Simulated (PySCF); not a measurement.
**CH$_{11}$N$_{3}$Si$_{3}$: density, localisation and related maps**

```xyz
18

N     2.7094   -0.2422    0.7930
Si    1.4724   -0.2038   -0.4168
N     0.3605   -1.4649    0.0676
Si   -1.3600   -1.4597   -0.0403
C    -1.9626    0.2947    0.4209
N    -1.3755    1.3575   -0.3818
Si    0.2900    1.7608   -0.3448
H     3.1291   -1.1267    1.0329
H     3.4178    0.4721    0.7780
H     1.9994   -0.6242   -1.7441
H     0.7720   -2.3720    0.2214
H    -1.8381   -1.7858   -1.3950
H    -1.8699   -2.4368    0.9279
H    -1.7265    0.4883    1.4726
H    -3.0496    0.3462    0.3377
H    -2.0066    1.7654   -1.0472
H     0.4570    2.6283   -1.5208
H     0.5815    2.6027    0.8388
```

Geometry: GFN2-xTB.

Method: PBE0/pcSseg-1, SCF density, gas phase, non-relativistic in PySCF.

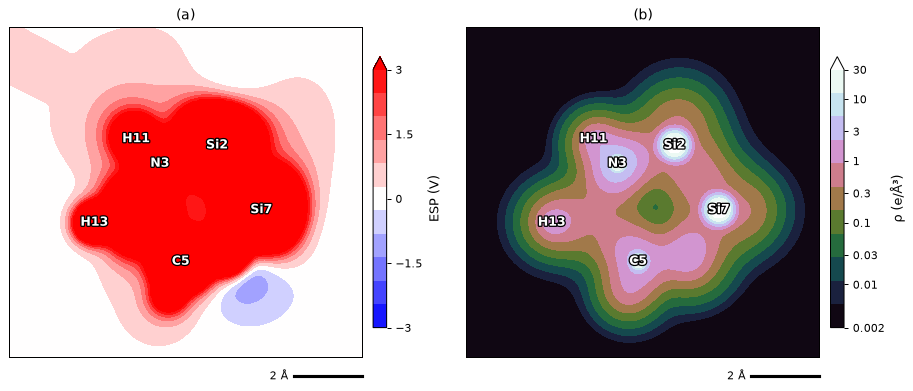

Figure 1. (a) electrostatic potential; (b) total electron density on the plane of atoms N3, Si2 and Si7.

What do the fields say about this system?

Answer. The plane passes through Si, N, C and H nuclei.
Si–Si (2.29 Å): ρ at the midpoint is about 0.72 e/Å³.
N–H (1.01 Å): ρ at the midpoint is about 2.8 e/Å³.
In this plane, outside the dense part of the molecule, the potential is most negative (−1.2 V) near N6, which lies off the plane.

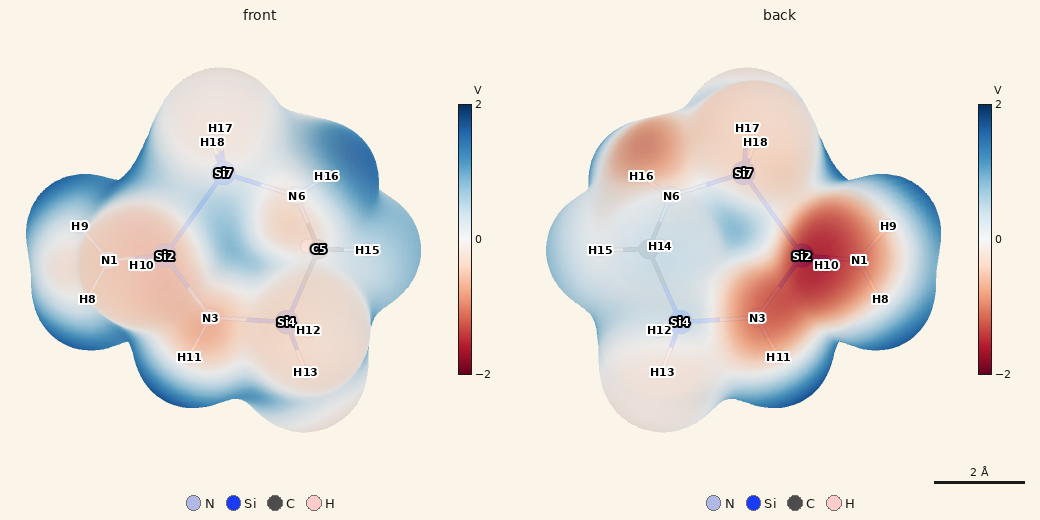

Figure 2. The molecular electrostatic potential painted on the density surface at 0.002 e/bohr³, seen from the front and from behind; red is negative and blue positive.

Where is the surface potential most negative and most positive?

Answer. The most negative region (about −1.6 V, or −37 kcal/mol for a unit charge) lies over N1, the most positive (about +1.6 V, or +37 kcal/mol for a unit charge) over H8 and H11. N1 is a likely acceptor of a hydrogen bond.

What dipole moment does the calculation give?

Answer. Its dipole moment is 0.83 D.

Time and hardware: the PBE0/pcSseg-1 NMR shielding run behind this (18 atoms in its input) needed 30 s of wall time on one thread of Arm Neoverse V2, with a peak memory of 0.9 GiB. The host was shared with other jobs, which can slow a run.
